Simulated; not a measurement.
System: Zr₃SnO₈, space group Pmm2 (No. 25) (cell built by us, not taken from a database).

The given structure:
```yaml
crystal:
  lattice:
    - [3.57625, 0.00000, 0.00000]
    - [0.00000, 7.21869, 0.00000]
    - [0.00000, 0.00000, 5.29260]
  atoms:
    - { symbol: Sn, position: [0.50000, 0.00000, 0.49186] }
    - { symbol: Zr, position: [0.00000, 0.74808, 0.00090] }
    - { symbol: O, position: [0.50000, 0.75310, 0.31213] }
    - { symbol: O, position: [0.00000, 0.00000, 0.17714] }
    - { symbol: O, position: [0.00000, 0.00000, 0.68008] }
    - { symbol: O, position: [0.50000, 0.74546, 0.81092] }
    - { symbol: Zr, position: [0.50000, 0.50000, 0.50584] }
    - { symbol: Zr, position: [0.00000, 0.25192, 0.00090] }
    - { symbol: O, position: [0.50000, 0.24690, 0.31213] }
    - { symbol: O, position: [0.00000, 0.50000, 0.19963] }
    - { symbol: O, position: [0.00000, 0.50000, 0.69754] }
    - { symbol: O, position: [0.50000, 0.25454, 0.81092] }
```

Computed with an electronic-structure code: Born effective charges by linear response at the zone centre, in units of the proton charge, Cartesian axes of the given cell; DFT, r2SCAN, plane waves, PAW. Level: r2SCAN, no spin polarisation.

```json
{"setting": "periodic directions", "value": "3"}
{"setting": "potentials", "value": "PAW"}
{"setting": "wave cutoff", "value": "500 eV"}
{"setting": "k mesh", "value": "6×4×4"}
```

Describe the result: the mean Born effective charge of each atom. The cases: Sn; Zr 1; O 1; O 2; O 3; O 4; Zr 2; Zr 3; O 5; O 6; O 7; O 8.

The largest in size is that of Zr 2, 5.39 e, and the charges add up to 0.00 e. O 2 is the most anisotropic: its diagonal components run from −4.02 to −1.76 e. The Born charge xx, in e, is 4.484 for Sn, 5.743 for Zr 1, −2.021 for O 1, −1.756 for O 2, −2.511 for O 3, −3.788 for O 4, 5.806 for Zr 2, 5.743 for Zr 3, −2.021 for O 5, −2.099 for O 6, −3.792 for O 7 and −3.788 for O 8. The Born charge zz, in e, is 4.538 for Sn, 4.643 for Zr 1, −2.289 for O 1, −2.365 for O 2, −2.214 for O 3, −2.396 for O 4, 4.908 for Zr 2, 4.643 for Zr 3, −2.289 for O 5, −2.385 for O 6, −2.400 for O 7 and −2.396 for O 8.

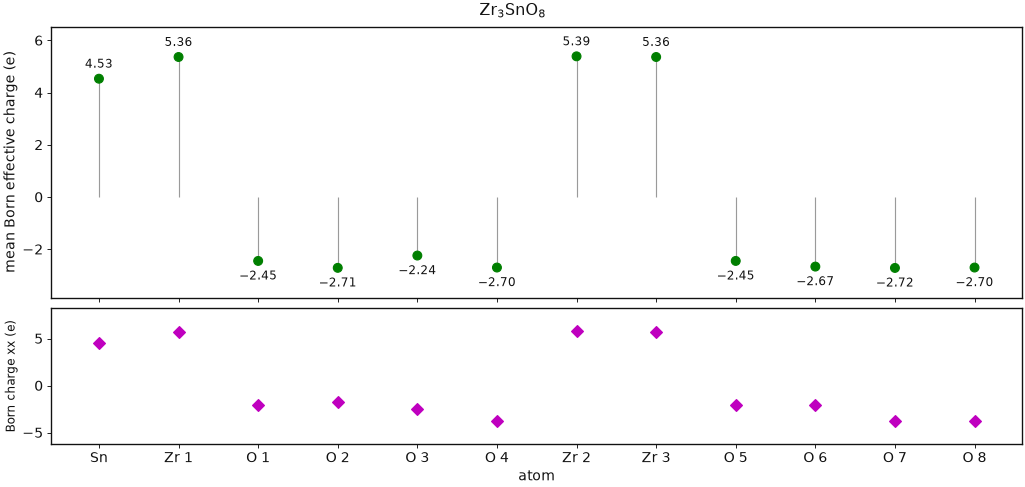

Note: empty bands loosely converged; reference bands not vouched for.

Time and hardware: the run behind this (12 atoms in its input) took 83 s on one NVIDIA H100 GPU, with 2 threads of AMD EPYC 7R13 (Zen 3). The host was shared, and the program was a development build.
